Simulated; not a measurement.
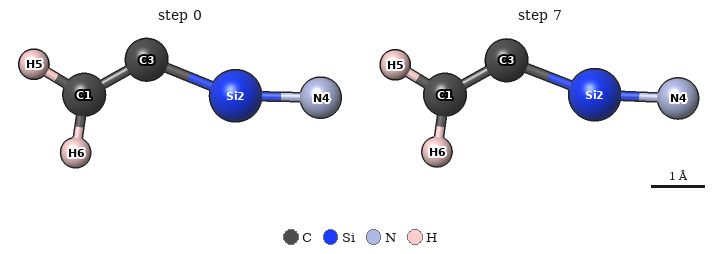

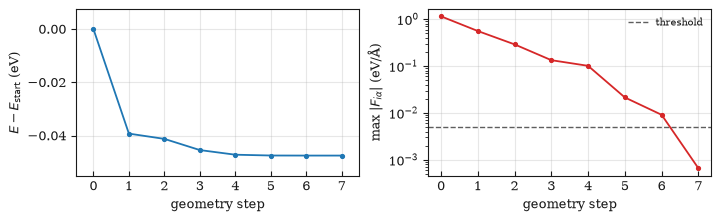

First and last geometry of a relaxation of C2H2NSi (charge −1), with the history of the run. A ball-and-stick model, seen face on.



These are results of RKS PBE0-D4/def2-TZVPD, not measurements.

Input file:
```yaml
crystal:
  periodic: [false, false, false]
  atoms:
    - {symbol: C, position_ang: [-0.806572, 0.838769, 0.283487]}
    - {symbol: Si, position_ang: [1.522341, 0.331882, -1.306355]}
    - {symbol: C, position_ang: [0.535829, 0.696166, 0.175834]}
    - {symbol: N, position_ang: [2.815796, 0.035457, -2.216225]}
    - {symbol: H, position_ang: [-1.255963, 1.059736, 1.278525]}
    - {symbol: H, position_ang: [-1.564479, 0.760711, -0.526984]}
basis:
  gaussian: {orbitals: def2-TZVPD}
total_charge: -1
hamiltonian: {xc: pbe0, dispersion: d4}
relax: {f_tol: 0.005, max_steps: 200}
```

Launched with:
```bash
dft run in.yaml --threads 2 --pin off --events-out ev --progress --plain --max-ram 4352MiB
```

Q: What do the curves and the structures tell?

A: It converged. The largest move after the best rigid fit is that of N4, 0.051 Å. By element the largest moves are N 0.051 Å, H 0.029 Å, Si 0.026 Å, C 0.015 Å. Near-neighbour distances that change, for instance: Si2–N4 1.609 → 1.578 Å, Si2–C3 1.817 → 1.791 Å, C1–C3 1.354 → 1.335 Å, C1–H5 1.114 → 1.098 Å. Among the angles between lasting bonds that change: C3–Si2–N4 159.2° → 161.2°. The energy falls by 0.048 eV in 7 geometry steps. The largest force component goes from 1.2 to 0.00066 eV/Å. Cost: 22 s on 2 threads of Intel Xeon 6975P-C, on a shared host.
